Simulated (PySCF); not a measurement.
C$_{4}$H$_{11}$NOSi$_{3}$ (SMILES [SiH3]c1ccoc1N([SiH3])[SiH3])

The calculation's input:

```
{"job": {"kind": "nmr", "xc": "PBE0", "basis": "pcSseg-1"}, "charge": 0, "multiplicity": 1}
Si     1.981639     1.296260    -1.153201
C      1.304449    -0.168708    -0.228237
C      2.121099    -1.248615     0.238608
C      1.331744    -2.085545     0.945694
O      0.056435    -1.612855     0.956438
C      0.048968    -0.463032     0.245561
N     -1.175172     0.142727     0.196026
Si    -1.672666     1.214292    -1.084429
Si    -2.240978    -0.461454     1.458416
H      3.392517     1.433479    -0.773457
H      1.270022     2.526312    -0.796545
H      1.919678     1.095509    -2.607689
H      3.170870    -1.357225     0.054092
H      1.515374    -2.999436     1.473698
H     -3.076250     0.903256    -1.358067
H     -1.544102     2.597953    -0.621421
H     -0.845768     0.928784    -2.251799
H     -1.528478    -0.338882     2.726927
H     -3.386425     0.443370     1.403043
H     -2.648105    -1.835511     1.173307
```

Command:

```sh
OMP_NUM_THREADS=1 python probes_run.py task.json out
```

Geometry: GFN2-xTB.

All numbers below come from PBE0/pcSseg-1, SCF density, gas phase, non-relativistic in PySCF 2.14.0.

Q: Predict the electron density and electron localisation function between the atoms.

A: C–C (1.35 Å): ρ is about 2.2 e/Å³ halfway; the ELF peaks at about 0.95 between the atoms; localised, covalent bonding.
C–O (1.35 Å): ρ at the midpoint is about 2.4 e/Å³, with its minimum of 2 e/Å³ about 0.5 Å from C; the ELF peaks at about 0.90 between the atoms: a polar covalent bond.
C–N (1.37 Å): the density is about 2.2 e/Å³ at the midpoint; the ELF peaks at about 0.90 between the atoms: a covalent bond.
C–Si (1.86 Å): ρ is about 0.94 e/Å³ halfway; the ELF peaks at about 0.95 between the atoms; a covalent bond.

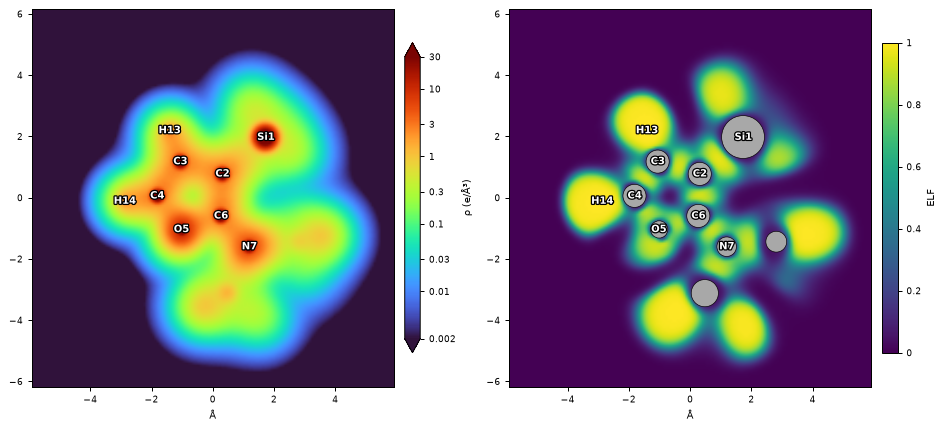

Computed electron density and electron localisation function on the plane of atoms C2, C3 and H13, in this order. Grey discs cover the atomic cores in the ELF map. 

Timing: the PBE0/pcSseg-1 NMR shielding run behind this (20 atoms in its input) took 2 min of wall time on one thread of Arm Neoverse N1, with a peak memory of 1 GiB. The host was shared with other jobs.
